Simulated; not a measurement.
```sh
dft run in.yaml --threads 4 --pin off --events-out ev --progress --plain --max-ram 66560MiB --backend cuda --devices 0, --max-vram 37GiB
```

```yaml
crystal:
  periodic: [false, false, false]
  atoms:
    - {symbol: Si, position_ang: [0.314841, 1.854996, -0.799974]}
    - {symbol: Si, position_ang: [0.375617, -1.886542, 1.290401]}
    - {symbol: Cl, position_ang: [-1.090723, 2.832090, -1.897295]}
    - {symbol: Cl, position_ang: [1.527877, 3.277214, 0.034670]}
    - {symbol: O, position_ang: [-0.372742, 0.966713, 0.384919]}
    - {symbol: H, position_ang: [-1.104058, -1.114172, -1.271767]}
    - {symbol: F, position_ang: [-1.085837, -0.656762, -2.081715]}
    - {symbol: H, position_ang: [1.128880, 0.959859, -1.623343]}
    - {symbol: F, position_ang: [-0.831887, -2.008722, 0.217546]}
    - {symbol: H, position_ang: [0.689486, -3.274298, 1.701949]}
    - {symbol: H, position_ang: [1.534461, -1.262386, 0.620382]}
    - {symbol: H, position_ang: [-0.104695, -1.098196, 2.443964]}
    - {symbol: H, position_ang: [-0.981316, 1.410105, 0.980365]}
basis:
  gaussian: {orbitals: def2-TZVPP}
hamiltonian: {xc: {name: B3LYP}, dispersion: d4}
```

What structure does this define?

The species is Cl₂F₂H₆OSi₂. Judged by distances it falls into 3 fragments: Cl2H2OSi, FH3Si, HF. This geometry has C1 symmetry. Coordination: 2 Si tetrahedral; 1 O bent.

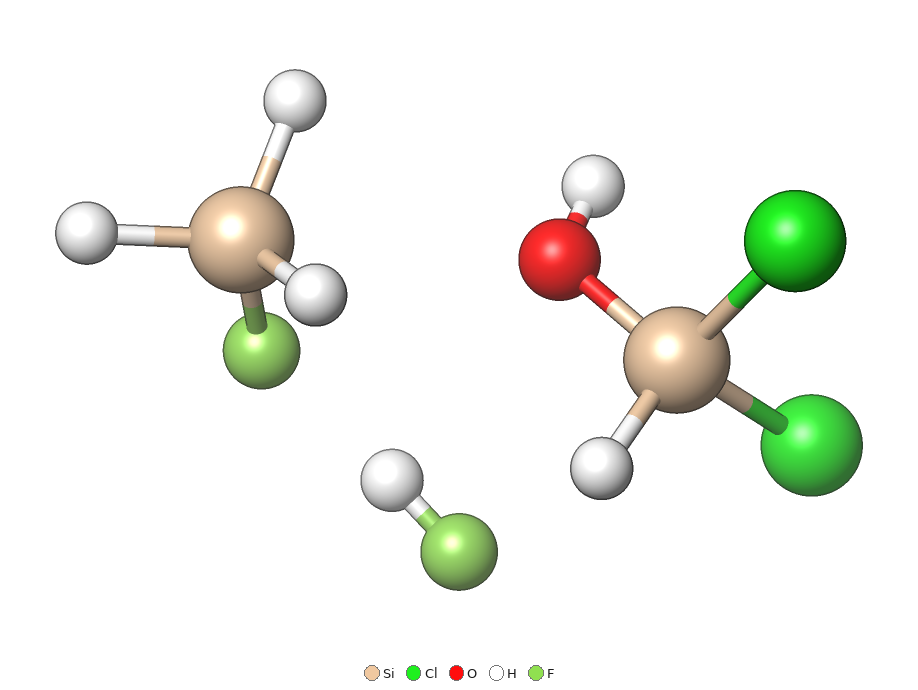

The B3LYP-D4/def2-TZVPP run behind this (13 atoms in its input) took 3.2 s on one NVIDIA H100 GPU, with 4 threads of AMD EPYC 7R13. The host and GPU were shared, and the program was a development build.
